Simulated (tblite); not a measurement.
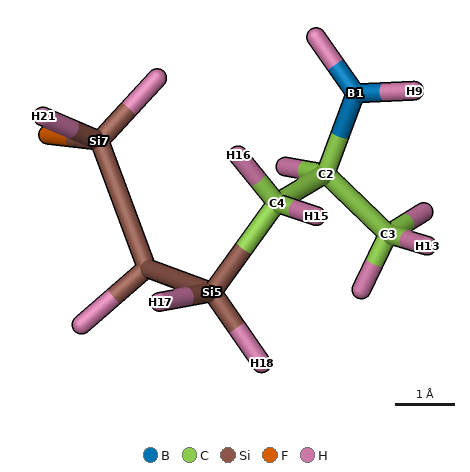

Figure 1. The input geometry (stick view, seen at a tilt; atoms are numbered from 1 in the order of the input).

## Frequency calculation, with input and output: C₃H₁₄BFSi₃

- system: C₃H₁₄BFSi₃
- method: GFN2-xTB harmonic vibrations, gas phase (tblite 0.8.0)

It belongs to a series of runs on one base structure; here: H on C replaced by BH2.

Input:
```
{"job": {"kind": "ir", "xc": "GFN2-xTB", "basis": "xTB"}, "charge": 0, "multiplicity": 1}
B     -1.938501    -1.438490     0.766312
C     -1.297795    -0.301699    -0.105811
C     -2.252515     0.702966    -0.744956
C     -0.426863     0.379547     0.976766
Si     0.810364     1.655035     0.271431
Si     1.888491     0.691456    -1.542082
Si     2.476744    -1.525476    -1.229342
F      3.341931    -2.018254    -2.501617
H     -2.937221    -1.247636     1.343516
H     -1.366031    -2.448172     0.913937
H     -0.627674    -0.678584    -0.888399
H     -1.707733     1.500415    -1.248911
H     -2.895993     1.151038     0.009065
H     -2.884534     0.206303    -1.478577
H     -1.079176     0.851339     1.712899
H      0.142319    -0.382802     1.515437
H      1.712115     1.997376     1.383232
H      0.094904     2.905724    -0.016860
H      1.066011     0.819416    -2.760499
H      3.085179     1.487953    -1.868427
H      3.387729    -1.779853    -0.115041
H      1.397837    -2.508216    -1.198415
```

The first line tells a small driver script what to run in tblite; the rest is the geometry in Å.

Machine: 1 CPU thread, shared host.

Launch command:
```bash
OMP_NUM_THREADS=1 python <driver script> task.json out
```

What the program printed:
```
mode    cm-1     km/mol
  1     -15.1      2.39
  2      26.6      0.26
  3      45.1      0.08
  4      66.5      1.02
  5      84.2      1.22
  6     126.4      4.77
  7     148.8      4.17
  8     165.7     11.06
  9     223.0      0.80
 10     237.1      2.48
 11     283.2      0.63
 12     326.6     54.27
 13     350.5      5.56
 14     380.9      3.24
 15     391.2      0.66
 16     407.6      4.33
 17     438.5     17.02
 18     487.7      5.93
 19     554.4      1.29
 20     554.5      7.04
 21     602.3    758.40
 22     605.7     99.94
 23     651.0     85.74
 24     716.3    125.59
 25     731.3     82.32
 26     766.0    105.76
 27     791.2    330.25
 28     798.8     18.23
 29     802.8    240.79
 30     823.8     60.45
 31     828.1    384.52
 32     846.3    122.70
 33     893.8      6.46
 34     943.1      5.57
 35    1030.6     13.80
 36    1087.1      3.58
 37    1114.9      2.22
 38    1167.4     24.43
 39    1197.2     87.60
 40    1218.0      7.60
 41    1287.2      1.37
 42    1335.5      2.63
 43    1414.0      4.22
 44    1478.3      1.41
 45    1503.1      2.83
 46    1507.6      2.28
 47    2137.4    134.56
 48    2155.2    236.42
 49    2176.6    482.14
 50    2200.3    201.72
 51    2253.9    485.60
 52    2282.7    175.51
 53    2636.3    115.47
 54    2669.3    131.17
 55    2900.9     89.54
 56    2942.8     62.48
 57    2976.6     27.59
 58    3006.5     53.62
 59    3027.2     35.26
 60    3034.5     29.08
```

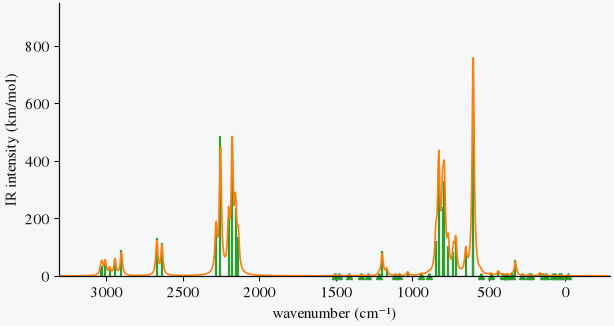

Figure 2. Harmonic infrared spectrum, unscaled: sticks (degenerate modes added up, dark ones marked on the axis) with a Lorentzian envelope of 16 cm⁻¹ full width, scaled to the tallest stick; imaginary modes are drawn at negative wavenumbers. 60 modes from 15i to 3034 cm⁻¹, 1 imaginary beyond 8i (15i cm⁻¹): not a clean minimum; so soft a mode can be a shallow saddle, an incomplete relaxation or noise of the force constants. The strongest line is at 602 cm⁻¹ (758 km/mol).

Results in brief:

```csv
quantity,value
outcome,converged
total energy,−673.2688 eV
zero-point energy,96.9820 kcal/mol
wall time,2 s
peak memory,0.18 GiB
```

Hardware used: one thread of Arm Neoverse N1. The machine was shared with other jobs.
